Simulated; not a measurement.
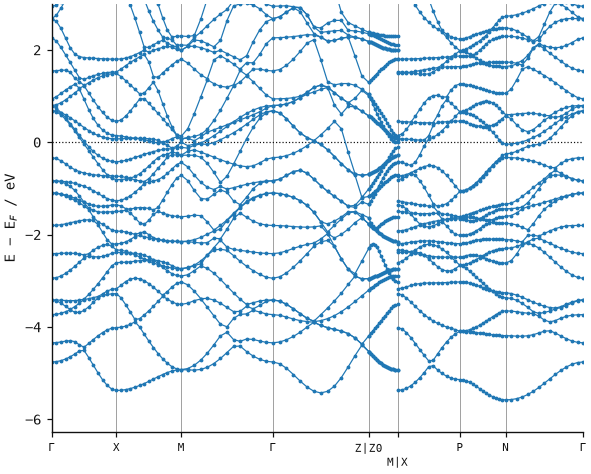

Describe the figure.

Band structure of Mn₄B, space group I4/mmm (No. 139), 5 atoms in the cell. DFT PBE, scalar-relativistic, plane waves, PAW, no spin polarisation, 12×12×12 k mesh, 420 eV cutoff. Energies are counted from the Fermi level.

A metal: bands cross the Fermi level along this path. At X the nearest levels lie 0.42 eV below and 0.07 eV above the Fermi level.

The run has no spin polarisation, so a magnetic state may lie lower. The structure is an invented one, so it need not be a known or stable phase.

Timing: the PBE single point behind this took 2.3 min of wall time on one thread of Intel Xeon Platinum 8259CL (Skylake/Cascade Lake). Shared host; development build.
